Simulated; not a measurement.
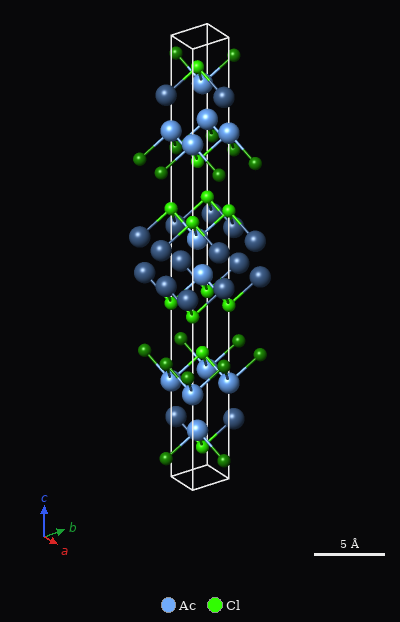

Fig. 1: The starting structure (ball-and-stick view of the cell 3 times as large as that of the calculation, set on its symmetry axes, seen slightly off an axis; neighbours outside the cell are drawn fainter). Near neighbours in the crystal (not all of them lie inside the picture): Ac has 3 Cl at 3.08 Å; Cl has 3 Ac at 3.08 Å.

# Geometry relaxation of AcCl (part 1 of 2)

The run: geometry relaxation of AcCl (R-3m, 4 atoms in the cell). Method and program: DFT PBE, scalar-relativistic, plane waves, PAW, no spin polarisation.

The structure was built on a prototype by a generator; it need not be a known phase. It belongs to a series of runs on one base structure; here: volume × 1.020.

### The input
```yaml
crystal:
  lattice:
    - [2.114014332, 1.2205267437, 11.0018126426]
    - [-2.114014332, 1.2205267437, 11.0018126426]
    - [0.0, -2.4410534873, 11.0018126426]
  atoms:
    - { symbol: Ac, position: [0.2167127853, 0.2167127853, 0.2167127853] }
    - { symbol: Ac, position: [0.7832872147, 0.7832872147, 0.7832872147] }
    - { symbol: Cl, position: [0.392909664, 0.392909664, 0.392909664] }
    - { symbol: Cl, position: [0.607090336, 0.607090336, 0.607090336] }
basis:
  ecutwfc: 600
  ecutrho_ratio: 5
kpoints:
  mp_grid: { grid: [10, 10, 10] }
hamiltonian:
  xc: pbe
scf:
  occupations: { method: gaussian, width: 0.05 }
output:
  forces: true
  stress: true
  eigenvalues: true
relax:
  f_tol: 0.01
  max_steps: 40
  cell: { stress_tol: 0.1, fix: [volume] }
```

Machine: 2 threads of AMD EPYC (Zen 5), 176 GiB of memory available, shared host.

Run as:
```bash
dft run input.yaml --threads 2 --pin off --max-ram 3072MiB --backend cpu --events-out ev --progress --plain --runs-dir out
```

### The program's output
```
basis.fft_grid_basis auto: the FFT boxes are laid along the combinations [[1, 0, -1], [0, 1, -1], [0, 0, 1]] of the cell's own vectors, 4.228, 4.228 and 11.269 Å long. The dense box has 40×40×108 points. Along the cell's own vectors, as sized, it would have 108×108×108, 7.29 times as many. Of the 12 symmetry operations that the crystal satisfies within crystal.symmetry.tolerance (time reversal apart; of a slab, those that keep its plane) the dense box along the cell's own vectors carries 12, and the one as laid loses 8 of those. basis.fft_grid_basis: typed keeps the cell's own vectors: state it where this run's energies or levels are differenced outside the engine with another run's, or held beside a run that keeps those vectors.
Engine: dft, x86_64-unknown-linux-gnu
Pseudopotentials: kind: paw
Pseudopotential: Ac, paw, valence charge 21, recommended cutoff 590 eV (normal), Ac.paw
Pseudopotential: Cl, paw, valence charge 7, recommended cutoff 420 eV (normal), Cl.paw
Functional definition: PBE
  parameter kappa = 0.804
  parameter beta = 0.06672455060314922
  exchange = pbe_x(kappa = kappa, mu = beta*pi^2/3)
  correlation = pbe_c(beta = beta)
Crystal: 4 atoms, lattice volume = 170.322 Å³
Basis set: ecut = 600 eV, 5743 PW (Γ), FFT grids on a1−a3, a2−a3, a3, exchange–correlation on 80×80×216 points (8 copies of the dense FFT grid, shifted against one another)
Bands: 34, of which v1, the nominal top of the filled ones, is band 28 counted from 1 (27 counted from 0)
Symmetry: 12 space group operations
Space group: R-3m (ITA 166), of the structure as read, at distance tolerance 5.5e-5 Å
k-points: 116 of 1000
Non-local potential: Ac, projectors of the file, l = 0: 3, l = 1: 3, l = 2: 3, l = 3: 3
Non-local potential: Cl, projectors of the file, l = 0: 2, l = 1: 2, l = 2: 2
PAW form: soft (Blöchl's): semilocal exchange-correlation on the pseudo side does not see the compensation charge
PAW one-centre angular grid: Ac, 590 points (default); XC on 64 Gauss nodes
PAW one-centre angular grid: Cl, 110 points (default); XC on 64 Gauss nodes
Initial density: superposition of atomic densities (chi_scale 0.1, normalization cell, long waves of neutral atoms (reshape's long-wave potential 2.49 eV rms, cloud 3.17 Å wide))
Initial wavefunctions: pseudopotential atomic-orbital guess
Functional: x = pbe(κ = 0.804, μ = 0.2195149727645171), c = pbe(β = 0.06672455060314922)
SCF iter   1: F=—  HF=-34246.506924 eV  |F-HF|=—  |Δ(HF+E_count)|=         —  Δρ=1.16e-1  dr2=1.62e2  ethr=3.10e-3  ⟨swp⟩=18.8  Hψ=28934  notcnv=0
preconditioner: auto → LDOS  [metal: Δε(μ)=0.002 eV  Ē_g=9.677 eV  σ=0.050 eV  W_gap=0.02  n_scr=36 (ndim 8)  ℏωp=16.1 eV  f_vac=0.171  D(μ)=4.30/eV (n_scr^D=30)  β→1.0]
SCF iter   2: F=—  HF=-34235.224821 eV  |F-HF|=—  |Δ(HF+E_count)|=    1.13e1  Δρ=4.48e-2  dr2=4.76e0  ethr=3.10e-3  ⟨swp⟩=5.4  Hψ=12549  notcnv=0  defer=118
SCF iter   3: F=—  HF=-34234.040692 eV  |F-HF|=—  |Δ(HF+E_count)|=    1.18e0  Δρ=1.54e-2  dr2=8.28e-1  ethr=3.10e-3  ⟨swp⟩=5.2  Hψ=8709  notcnv=0  defer=124
SCF iter   4: F=—  HF=-34233.977203 eV  |F-HF|=—  |Δ(HF+E_count)|=   6.35e-2  Δρ=7.83e-3  dr2=3.53e-1  ethr=1.48e-3  ⟨swp⟩=4.9  Hψ=9143  notcnv=0  defer=124
SCF iter   5: F=—  HF=-34233.922081 eV  |F-HF|=—  |Δ(HF+E_count)|=   5.51e-2  Δρ=3.32e-3  dr2=1.48e-1  ethr=6.30e-4  ⟨swp⟩=3.8  Hψ=5942  notcnv=0  defer=124
SCF iter   6: F=—  HF=-34233.897685 eV  |F-HF|=—  |Δ(HF+E_count)|=   2.44e-2  Δρ=1.84e-3  dr2=2.86e-2  ethr=2.64e-4  ⟨swp⟩=3.9  Hψ=6946  notcnv=0  defer=128
SCF iter   7: F=—  HF=-34233.891775 eV  |F-HF|=—  |Δ(HF+E_count)|=   5.91e-3  Δρ=7.14e-4  dr2=3.04e-3  ethr=5.10e-5  ⟨swp⟩=2.1  Hψ=4797  notcnv=0  defer=127
SCF iter   8: F=—  HF=-34233.891366 eV  |F-HF|=—  |Δ(HF+E_count)|=   4.08e-4  Δρ=2.04e-4  dr2=1.05e-4  ethr=5.43e-6  ⟨swp⟩=2.9  Hψ=6226  notcnv=0  defer=127
SCF iter   9: F=—  HF=-34233.891363 eV  |F-HF|=—  |Δ(HF+E_count)|=   3.35e-6  Δρ=8.04e-5  dr2=6.04e-5  ethr=1.88e-7  ⟨swp⟩=2.3  Hψ=7009  notcnv=0  defer=126
SCF iter  10: F=—  HF=-34233.891271 eV  |F-HF|=—  |Δ(HF+E_count)|=   9.22e-5  Δρ=2.29e-5  dr2=8.49e-7  ethr=1.08e-7  ⟨swp⟩=2.4  Hψ=6632  notcnv=0  defer=126
SCF iter  11: F=-34233.891271 eV  HF=-34233.891271 eV  |F-HF|=7.50e-9  |Δ(HF+E_count)|=   5.29e-8  Δρ=4.92e-6  dr2=2.72e-8  ethr=1.79e-10  ⟨swp⟩=20.1  Hψ=35344  notcnv=0
SCF 1 converged in 11 iterations: F = -34233.891271 eV  dr2 = 2.72e-8
  greatest PAW one-centre occupation: 0.994 electrons in one spin orbital (limit 2), on the Ac atom at site 1 (counted from 0), in its partial waves of l = 2
relax step   1: F+E_penalty+E_count = -34233.89127058 eV  Δ(F+E_penalty+E_count) = +0.000e0 eV  max|allowed force component| = 7.771e-2 eV/Å  Δτ_max = 0.0000 Å  P = -0.368 GPa  Ω = 170.322 Å³  fix = [volume]  reactions: volume -0.368 GPa  (11 SCF iters, dr2 threshold 1.00e-7 eV, accepted)
Basis set: ecut = 600 eV, 5755 PW (Γ), FFT grids on a1−a3, a2−a3, a3, exchange–correlation on 80×80×216 points (8 copies of the dense FFT grid, shifted against one another)
Initial density: handed on by an earlier stage of this run
Initial wavefunctions: those handed on with the density
iter 1 solved again at ethr=1.33e-3 eV; its pass at ethr=3.10e-3 eV (dr2=7.46e-1 eV) is discarded
SCF iter   1: F=—  HF=-34233.971533 eV  |F-HF|=—  |Δ(HF+E_count)|=         —  Δρ=1.43e-2  dr2=7.44e-1  ethr=1.33e-3  ⟨swp⟩=1.0  Hψ=26986  notcnv=0
preconditioner: auto → LDOS  [insulator: Δε(μ)=0.095 eV  Ē_g=11.370 eV  σ=0.050 eV  W_gap=0.61  n_scr=36 (ndim 8)  ℏωp=16.1 eV  f_vac=0.223  D(μ)=5.43/eV (n_scr^D=44)  ε∞_Penn≈3.0  β→1.0]
SCF iter   2: F=—  HF=-34233.895085 eV  |F-HF|=—  |Δ(HF+E_count)|=   7.64e-2  Δρ=1.21e-2  dr2=4.78e-1  ethr=1.33e-3  ⟨swp⟩=4.1  Hψ=8558  notcnv=0  defer=3
SCF iter   3: F=—  HF=-34233.763291 eV  |F-HF|=—  |Δ(HF+E_count)|=   1.32e-1  Δρ=2.89e-3  dr2=4.11e-2  ethr=8.53e-4  ⟨swp⟩=4.0  Hψ=7622  notcnv=0  defer=5
SCF iter   4: F=—  HF=-34233.756791 eV  |F-HF|=—  |Δ(HF+E_count)|=   6.50e-3  Δρ=1.25e-3  dr2=1.17e-2  ethr=7.34e-5  ⟨swp⟩=2.0  Hψ=6335  notcnv=0  defer=132
SCF iter   5: F=—  HF=-34233.754859 eV  |F-HF|=—  |Δ(HF+E_count)|=   1.93e-3  Δρ=5.75e-4  dr2=7.84e-4  ethr=2.09e-5  ⟨swp⟩=2.1  Hψ=5384  notcnv=0  defer=132
SCF iter   6: F=—  HF=-34233.755015 eV  |F-HF|=—  |Δ(HF+E_count)|=   1.56e-4  Δρ=1.77e-4  dr2=7.88e-5  ethr=1.40e-6  ⟨swp⟩=3.0  Hψ=7572  notcnv=0  defer=132
SCF iter   7: F=—  HF=-34233.754958 eV  |F-HF|=—  |Δ(HF+E_count)|=   5.71e-5  Δρ=5.34e-5  dr2=4.58e-6  ethr=1.41e-7  ⟨swp⟩=2.0  Hψ=6194  notcnv=0  defer=132
SCF iter   8: F=—  HF=-34233.754958 eV  |F-HF|=—  |Δ(HF+E_count)|=   3.13e-7  Δρ=1.77e-5  dr2=4.47e-7  ethr=8.18e-9  ⟨swp⟩=2.0  Hψ=7085  notcnv=0  defer=132
SCF iter   9: F=-34233.754959 eV  HF=-34233.754959 eV  |F-HF|=3.08e-8  |Δ(HF+E_count)|=   1.53e-7  Δρ=4.15e-6  dr2=1.87e-8  ethr=6.74e-10  ⟨swp⟩=13.7  Hψ=20159  notcnv=0
SCF 2 converged in 9 iterations: F = -34233.754959 eV  dr2 = 1.87e-8
relax step   2: F+E_penalty+E_count = -34233.75495868 eV  Δ(F+E_penalty+E_count) = +1.363e-1 eV  max|allowed force component| = 8.988e-1 eV/Å  Δτ_max = 0.1949 Å  P = +0.826 GPa  Ω = 170.322 Å³  fix = [volume]  (9 SCF iters, dr2 threshold 3.77e-7 eV, rejected (line search))
iter 1 solved again at ethr=1.27e-3 eV; its pass at ethr=3.10e-3 eV (dr2=7.11e-1 eV) is discarded
SCF iter   1: F=—  HF=-34234.039605 eV  |F-HF|=—  |Δ(HF+E_count)|=         —  Δρ=1.26e-2  dr2=7.27e-1  ethr=1.27e-3  ⟨swp⟩=1.0  Hψ=27944  notcnv=0
preconditioner: auto → LDOS  [metal: Δε(μ)=0.041 eV  Ē_g=11.799 eV  σ=0.050 eV  W_gap=0.40  n_scr=36 (ndim 8)  ℏωp=16.1 eV  f_vac=0.185  D(μ)=3.96/eV (n_scr^D=30)  β→1.0]
SCF iter   2: F=—  HF=-34233.928926 eV  |F-HF|=—  |Δ(HF+E_count)|=   1.11e-1  Δρ=9.50e-3  dr2=2.13e-1  ethr=1.27e-3  ⟨swp⟩=4.3  Hψ=9150  notcnv=0  defer=2
SCF iter   3: F=—  HF=-34233.871448 eV  |F-HF|=—  |Δ(HF+E_count)|=   5.75e-2  Δρ=2.73e-3  dr2=2.43e-2  ethr=3.79e-4  ⟨swp⟩=3.4  Hψ=8992  notcnv=0  defer=110
SCF iter   4: F=—  HF=-34233.865009 eV  |F-HF|=—  |Δ(HF+E_count)|=   6.44e-3  Δρ=8.28e-4  dr2=1.86e-3  ethr=4.34e-5  ⟨swp⟩=2.0  Hψ=5003  notcnv=0  defer=116
SCF iter   5: F=—  HF=-34233.864720 eV  |F-HF|=—  |Δ(HF+E_count)|=   2.88e-4  Δρ=2.45e-4  dr2=1.39e-4  ethr=3.33e-6  ⟨swp⟩=2.0  Hψ=6947  notcnv=0  defer=116
SCF iter   6: F=—  HF=-34233.864734 eV  |F-HF|=—  |Δ(HF+E_count)|=   1.42e-5  Δρ=6.23e-5  dr2=9.94e-6  ethr=2.49e-7  ⟨swp⟩=2.0  Hψ=4761  notcnv=0  defer=116
SCF iter   7: F=—  HF=-34233.864741 eV  |F-HF|=—  |Δ(HF+E_count)|=   6.22e-6  Δρ=2.50e-5  dr2=1.29e-6  ethr=1.78e-8  ⟨swp⟩=2.0  Hψ=5717  notcnv=0  defer=116
SCF iter   8: F=—  HF=-34233.864665 eV  |F-HF|=—  |Δ(HF+E_count)|=   7.62e-5  Δρ=5.61e-6  dr2=4.49e-8  ethr=2.31e-9  ⟨swp⟩=2.0  Hψ=5776  notcnv=0  defer=116
SCF iter   9: F=—  HF=-34233.864665 eV  |F-HF|=—  |Δ(HF+E_count)|=   3.19e-8  Δρ=1.43e-6  dr2=3.74e-9  ethr=8.02e-11  ⟨swp⟩=2.0  Hψ=5597  notcnv=0  defer=116
SCF iter  10: F=—  HF=-34233.864665 eV  |F-HF|=—  |Δ(HF+E_count)|=  2.26e-10  Δρ=3.46e-7  dr2=2.50e-10  ethr=6.68e-12  ⟨swp⟩=3.5  Hψ=7991  notcnv=0  defer=116
SCF iter  11: F=-34233.864665 eV  HF=-34233.864665 eV  |F-HF|=1.46e-11  |Δ(HF+E_count)|=  1.46e-11  Δρ=1.04e-7  dr2=1.14e-11  ethr=1.00e-12  ⟨swp⟩=13.9  Hψ=20666  notcnv=0
SCF 3 converged in 11 iterations: F = -34233.864665 eV  dr2 = 1.14e-11
relax step   3: F+E_penalty+E_count = -34233.86466455 eV  Δ(F+E_penalty+E_count) = +2.661e-2 eV  max|allowed force component| = 4.227e-1 eV/Å  Δτ_max = 0.0952 Å  P = +0.715 GPa  Ω = 170.322 Å³  energy of the carried Pulay correction = +1.328e-16 eV  fix = [volume]  (11 SCF iters, rejected (line search))
iter 1 solved again at ethr=6.30e-5 eV; its pass at ethr=3.10e-3 eV (dr2=3.53e-2 eV) is discarded
SCF iter   1: F=—  HF=-34233.903350 eV  |F-HF|=—  |Δ(HF+E_count)|=         —  Δρ=3.14e-3  dr2=3.86e-2  ethr=6.30e-5  ⟨swp⟩=2.3  Hψ=22086  notcnv=0
preconditioner: auto → LDOS  [insulator: Δε(μ)=0.072 eV  Ē_g=11.555 eV  σ=0.050 eV  W_gap=0.69  n_scr=36 (ndim 8)  ℏωp=16.1 eV  f_vac=0.184  D(μ)=2.20/eV (n_scr^D=4)  ε∞_Penn≈2.9  β→1.0]
SCF iter   2: F=—  HF=-34233.909376 eV  |F-HF|=—  |Δ(HF+E_count)|=   6.03e-3  Δρ=3.54e-3  dr2=5.48e-2  ethr=6.30e-5  ⟨swp⟩=4.1  Hψ=8462  notcnv=0  defer=2
SCF iter   3: F=—  HF=-34233.893600 eV  |F-HF|=—  |Δ(HF+E_count)|=   1.58e-2  Δρ=6.25e-4  dr2=1.42e-3  ethr=6.30e-5  ⟨swp⟩=2.4  Hψ=5594  notcnv=0  defer=14
SCF iter   4: F=—  HF=-34233.893258 eV  |F-HF|=—  |Δ(HF+E_count)|=   3.42e-4  Δρ=8.29e-5  dr2=2.45e-5  ethr=2.54e-6  ⟨swp⟩=2.0  Hψ=5404  notcnv=0  defer=14
SCF iter   5: F=—  HF=-34233.893256 eV  |F-HF|=—  |Δ(HF+E_count)|=   2.10e-6  Δρ=2.93e-5  dr2=2.68e-6  ethr=4.38e-8  ⟨swp⟩=2.1  Hψ=5901  notcnv=0  defer=14
SCF iter   6: F=—  HF=-34233.893180 eV  |F-HF|=—  |Δ(HF+E_count)|=   7.63e-5  Δρ=1.55e-5  dr2=3.12e-7  ethr=4.79e-9  ⟨swp⟩=2.1  Hψ=5796  notcnv=0  defer=14
SCF iter   7: F=—  HF=-34233.893180 eV  |F-HF|=—  |Δ(HF+E_count)|=   9.88e-8  Δρ=3.62e-6  dr2=4.69e-8  ethr=5.57e-10  ⟨swp⟩=2.0  Hψ=7106  notcnv=0  defer=14
SCF iter   8: F=—  HF=-34233.893180 eV  |F-HF|=—  |Δ(HF+E_count)|=   6.27e-9  Δρ=1.09e-6  dr2=1.93e-9  ethr=8.37e-11  ⟨swp⟩=2.0  Hψ=5279  notcnv=0  defer=14
SCF iter   9: F=-34233.893180 eV  HF=-34233.893180 eV  |F-HF|=2.18e-11  |Δ(HF+E_count)|=  2.26e-10  Δρ=2.60e-7  dr2=1.32e-10  ethr=1.00e-12  ⟨swp⟩=9.3  Hψ=23254  notcnv=0
SCF 4 converged in 9 iterations: F = -34233.893180 eV  dr2 = 1.32e-10
relax step   4: F+E_penalty+E_count = -34233.89317964 eV  Δ(F+E_penalty+E_count) = -1.909e-3 eV  max|allowed force component| = 9.218e-3 eV/Å  Δτ_max = 0.0271 Å  P = -0.129 GPa  Ω = 170.322 Å³  energy of the carried Pulay correction = +7.811e-19 eV  fix = [volume]  reactions: volume -0.129 GPa  (9 SCF iters, accepted)
Initial wavefunctions: pseudopotential atomic-orbital guess (no wavefunctions were taken with the density)
iter 1 solved again at ethr=8.73e-7 eV; its pass at ethr=3.10e-3 eV (dr2=4.89e-4 eV) is discarded
```
